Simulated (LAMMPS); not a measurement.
# From melt to solid: 63SiO₂–14B₂O₃–11Na₂O–11CaO (mol %) glass

111 atoms are held at 3000 K as a melt and then, over the shaded 90 ps, cooled to 300 K at 30 K/ps at fixed volume, with Guillot and Sator's pair potential (2007) with the boron terms of Wang and co-workers (2018) in LAMMPS; after 10 ps more at zero pressure the cell has 2.50 g/cm³. Dots are single snapshots, and so few atoms make the temperature jump about.

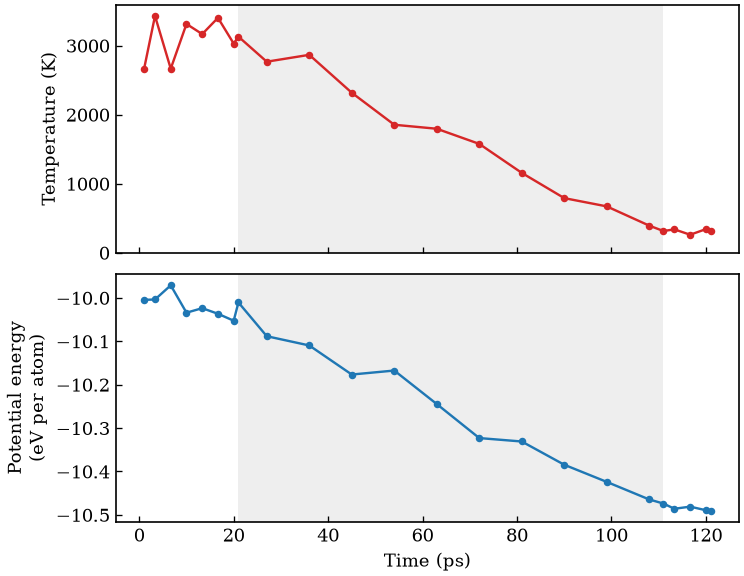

From the melt to the end the potential energy falls by 0.47 eV per atom. Atoms that swing about fixed places lose 3/2 k_B of it for each kelvin, 0.36 eV from the mean 3117 K of the melt to 305 K; the other 0.11 eV goes with the change of structure, and with the wider swings of a melt. 30 K/ps is 3 × 10¹³ K/s, far faster than a real melt is cooled.

Unless a measurement is named, the values are calculated.

Cost of the run (LAMMPS, preparing the cell, Na8Ca4Si22B10O67, 111 atoms): 95 s of wall time on 1 thread of Arm Neoverse N1, shared host.
